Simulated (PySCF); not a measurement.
Geometry relaxation, with input and output: CH6N2Si2

System: CH6N2Si2, SMILES N#CN([SiH3])[SiH3].
Method: PBE0-D3(BJ)/def2-SVP geometry optimisation, gas phase (PySCF 2.14.0).

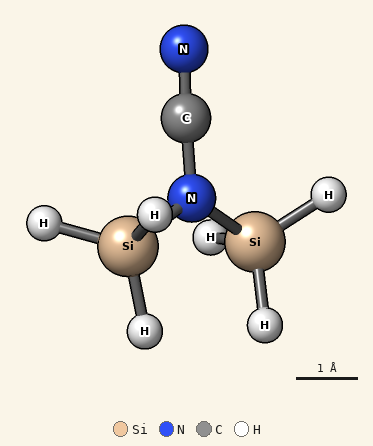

Figure 1. The starting structure (ball-and-stick view, seen at a tilt).

Summary

- outcome: converged
- total energy: −729.494621 hartree
- dipole moment: 4.37 D
- point group: C1
- hardware: 1 CPU thread, shared host
- wall time: 32 s
- peak memory: 0.56 GiB

Input file
```
{"job": {"xc": "PBE0", "basis": "def2-SVP", "d3": "d3bj", "grid": 2, "kind": "geom", "shake": 0.01}, "charge": 0, "multiplicity": 1}
Si     1.637023    -0.348373    -0.134277
N     -0.026331     0.294360     0.042395
Si    -1.585318    -0.537953    -0.100696
C     -0.061552     1.561488     0.408125
N     -0.160666     2.652960     0.717148
H      2.272870     0.482085    -1.170267
H      1.426555    -1.711472    -0.542049
H      2.309746    -0.202294     1.146799
H     -2.468544     0.355605    -0.803090
H     -2.059830    -0.820329     1.266901
H     -1.251266    -1.754576    -0.820691
```

The first line tells a small driver script what to run in PySCF; the rest is the geometry in Å.

Launched with:
```bash
OMP_NUM_THREADS=1 python <driver script> task.json out
```

Output
```
step   0  E = -729.48752185  max force = 0.064513
step   1  E = -729.49445172  max force = 0.003578
step   2  E = -729.49461099  max force = 0.000939
step   3  E = -729.49462126  max force = 0.000177
optimisation converged
```

Trajectory as extended XYZ (Å, eV, eV/Å), 4 frames, from step=0 to step=3
```
11
Properties=species:S:1:pos:R:3:forces:R:3 step=0 energy=-19850.36655
Si    1.6370   -0.3484   -0.1343   -0.8851   0.8420  -0.1938
N    -0.0263    0.2944    0.0424    0.5941  -0.5912  -0.1768
Si   -1.5853   -0.5380   -0.1007    0.8353   0.0275   0.6776
C    -0.0616    1.5615    0.4081   -0.2007  -2.2452  -0.6468
N    -0.1607    2.6530    0.7171   -0.1138   3.3174   0.9520
H     2.2729    0.4821   -1.1703    0.3326   0.0524  -0.2215
H     1.4266   -1.7115   -0.5421    0.0755  -1.0197  -0.2684
H     2.3098   -0.2023    1.1468    0.4292  -0.0545   0.5537
H    -2.4685    0.3556   -0.8031   -0.7135   0.4774  -0.5069
H    -2.0598   -0.8203    1.2669   -0.3014  -0.1503   0.2060
H    -1.2513   -1.7546   -0.8207   -0.0523  -0.6558  -0.3751
11
Properties=species:S:1:pos:R:3:forces:R:3 step=1 energy=-19850.55512
Si    1.6312   -0.3394   -0.1783    0.1840   0.0766   0.0801
N    -0.0007    0.3371    0.0537   -0.0628  -0.0993  -0.0310
Si   -1.5371   -0.5627   -0.0773   -0.1063   0.0169  -0.0074
C    -0.0836    1.6203    0.4238    0.0043  -0.1126  -0.0276
N    -0.1605    2.7357    0.7434    0.0065   0.0935   0.0287
H     2.3533    0.4387   -1.2242   -0.0377  -0.0036   0.0084
H     1.4623   -1.7558   -0.5914   -0.0961  -0.0330  -0.0302
H     2.3813   -0.2703    1.1081   -0.0022   0.0105  -0.0168
H    -2.4972    0.2811   -0.8348   -0.0256   0.0286  -0.0208
H    -2.0984   -0.8703    1.2704    0.0587   0.0125  -0.0055
H    -1.2465   -1.8234   -0.8125    0.0772   0.0097   0.0221
11
Properties=species:S:1:pos:R:3:forces:R:3 step=2 energy=-19850.55946
Si    1.6313   -0.3386   -0.1744    0.0483  -0.0120   0.0158
N    -0.0026    0.3366    0.0533   -0.0221   0.0009  -0.0058
Si   -1.5383   -0.5612   -0.0809   -0.0316  -0.0059  -0.0215
C    -0.0837    1.6191    0.4247   -0.0005  -0.0131   0.0041
N    -0.1566    2.7350    0.7462    0.0073   0.0201   0.0061
H     2.3464    0.4386   -1.2236   -0.0029   0.0025   0.0002
H     1.4301   -1.7517   -0.5937   -0.0144   0.0012  -0.0078
H     2.3852   -0.2759    1.1091   -0.0025   0.0075  -0.0080
H    -2.5032    0.2750   -0.8451    0.0039  -0.0018   0.0029
H    -2.0865   -0.8656    1.2710    0.0044   0.0032   0.0038
H    -1.2178   -1.8203   -0.8059    0.0102  -0.0025   0.0101
11
Properties=species:S:1:pos:R:3:forces:R:3 step=3 energy=-19850.55974
Si    1.6313   -0.3386   -0.1745    0.0023  -0.0065  -0.0033
N    -0.0037    0.3372    0.0529   -0.0091   0.0074  -0.0020
Si   -1.5394   -0.5616   -0.0820    0.0018  -0.0016  -0.0038
C    -0.0829    1.6194    0.4264   -0.0009  -0.0051   0.0064
N    -0.1521    2.7352    0.7498    0.0052   0.0002  -0.0001
H     2.3454    0.4403   -1.2231    0.0016   0.0008   0.0003
H     1.4235   -1.7498   -0.5977    0.0016   0.0029  -0.0019
H     2.3856   -0.2774    1.1083   -0.0001   0.0029  -0.0002
H    -2.5039    0.2704   -0.8510    0.0013  -0.0022  -0.0010
H    -2.0874   -0.8608    1.2711   -0.0036   0.0028   0.0005
H    -1.2122   -1.8233   -0.7994   -0.0003  -0.0018   0.0051
```

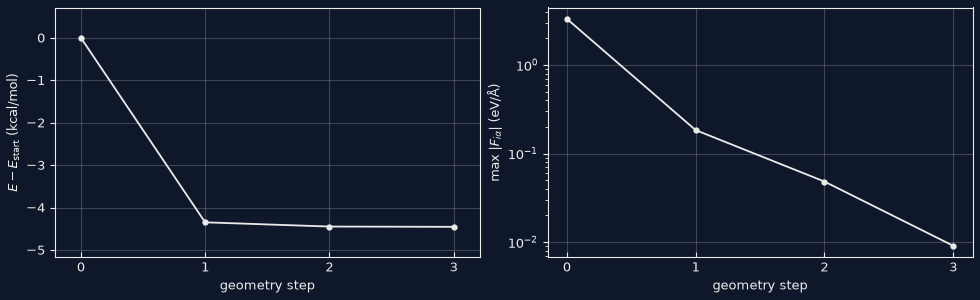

Figure 2. Progress of the relaxation, step by step (steps are counted from 0).

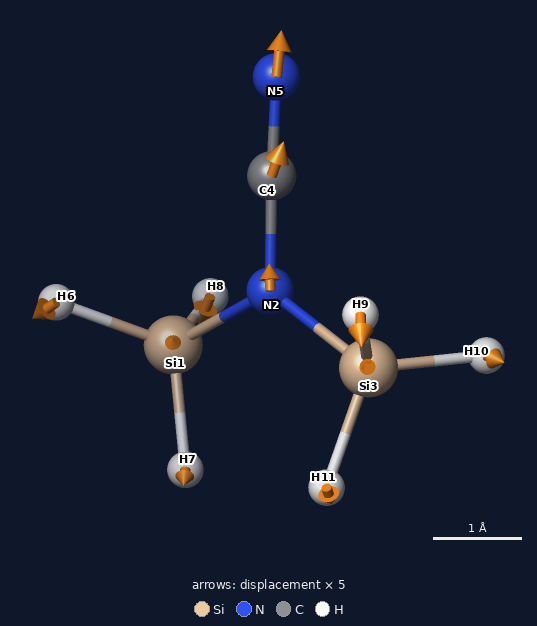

Figure 3. The starting structure with the displacements as orange arrows, magnified 5 times (ball-and-stick view, seen at a tilt). The two geometries are laid on each other by the best rigid fit. The atom that moves furthest after the best rigid fit is N5 (0.11 Å). By element the largest moves are N 0.11 Å, H 0.09 Å, C 0.09 Å, Si 0.03 Å. Among the contacts that change: Si1–H7 1.438 → 1.488 Å, Si1–H8 1.454 → 1.489 Å, C4–N5 1.139 → 1.164 Å, N2–C4 1.319 → 1.338 Å. Among the angles that change: N2–Si1–H6 105.5° → 109.3°, Si1–N2–Si3 129.8° → 126.0°, H7–Si1–H8 114.4° → 110.8°. The energy falls by 4.45 kcal/mol in 3 geometry steps. Largest force component: 3.3 eV/Å at the start, 0.0091 eV/Å at the end. (Atoms are counted from 1 in the order of the input.)

Hardware: one thread of Intel Xeon Platinum 8259CL. The machine was shared with other jobs.
